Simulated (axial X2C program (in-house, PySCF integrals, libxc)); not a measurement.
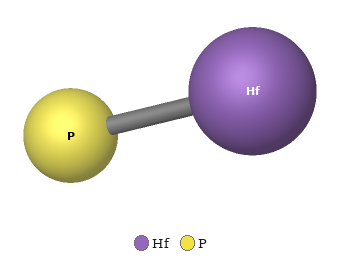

*The molecule at the reference distance of 2.212 Å.*

**Relativistic diatomic calculation for HfP⁻**

System: HfP⁻, single determinant with Ω = 3 (not the lowest found). The distance is the PBE0 minimum at charge −1.
Method: expectation values, HF and Kohn-Sham, two-component X2C with atomic mean-field Coulomb and Gaunt terms, Hf dyall-acv3z, P dyall-av3z (cores contracted) (axial X2C program (in-house, PySCF integrals, libxc)).

**Output**
```
two-component X2C + atomic mean field  PBE0
basis functions 256  fitting functions 1298  grid points 5079
iter        total energy     max residual
   1     -15418.452932169     3.98e-06
   2     -15418.452932170     6.97e-06
converged
one-electron -21687.76093856  Coulomb 6359.76357695  exact exchange -82.62023558  xc functional -253.44548752  nuclear repulsion 258.36862016  atomic mean-field constant -12.75846762
```

**Expectation values by level of theory**

| quantity | PBE0 | HF | PBE | BHandHLYP | TPSSh |
| --- | --- | --- | --- | --- | --- |
| effective field for an electron dipole moment (GV/cm) | −13.7 | 34.4 | −14.3 | −8.02 | −13.6 |
| field gradient at the first nucleus (a.u.) | −1.84 | −2.67 | −2.62 | −1.31 | −2.17 |
| field gradient at the second nucleus (a.u.) | −0.0575 | 0.337 | −0.0746 | 0.174 | −0.0703 |
| A∥/gI, first nucleus (MHz) | 535 | 685 | 583 | 411 | 601 |
| A∥/gI, second nucleus (MHz) | 23.3 | 77.5 | 22.6 | 30.9 | 23.7 |

Each column comes from one determinant with 2 or more unpaired spinors, which can mix states, in a basis with contracted cores. The levels disagree widely: the effective field runs from −14.3 to 34.4 GV/cm, A∥/gI at the second nucleus runs from 22.6 to 77.5 MHz, the field gradient at the first nucleus runs from −2.67 to −1.31 a.u. and the field gradient at the second nucleus runs from −0.0746 to 0.337 a.u. They may not all have settled in the same state, and these values aren't reliable properties of the molecule.

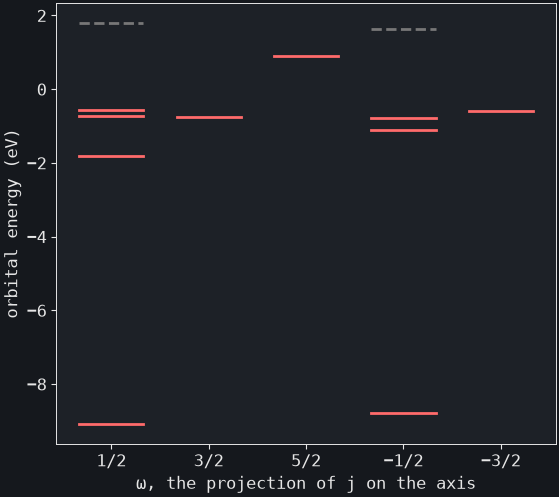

*Orbital energies (PBE0) near the frontier at 2.21 Å, filled (solid) and empty (dashed).*

The highest filled spinor (5/2; 94 % Hf d, 3 % P d) lies at 0.90 eV, the lowest empty one (−1/2; 45 % Hf s, 23 % Hf p) at 1.64 eV. A filled level above zero is held only by the finite basis .

**Input**
```
{"zs": [72, 15], "q": -1, "bas": ["dyall-acv3z", "dyall-av3z"], "r0": 2.3, "levels": ["PBE0", "HF", "PBE", "BHandHLYP", "TPSSh"], "nst": 3}
```

The line is the task of a batch: nuclear charges, charge, bases, the levels to run, a first guess of the distance and further settings. This report covers the levels named above. The log is that of the reference distance, started from orbitals converged before.

The run was one of a batch that the task file lists, launched with:
```bash
python <driver script> task.json out
```

**Key numbers**

- outcome: converged; the levels of theory disagree widely; a filled level lies above zero
- hardware: 1 thread of Intel Xeon (Sapphire Rapids), 64 GiB of memory available, shared host
- wall time: 16 s
- peak memory: 0.52 GiB

**Notes**

The highest filled level (PBE0, up to 0.90 eV) lies above zero. That is common for anions, where the functional's self-interaction leaves the outer electrons unbound; only the finite basis holds them, so such levels depend on it.
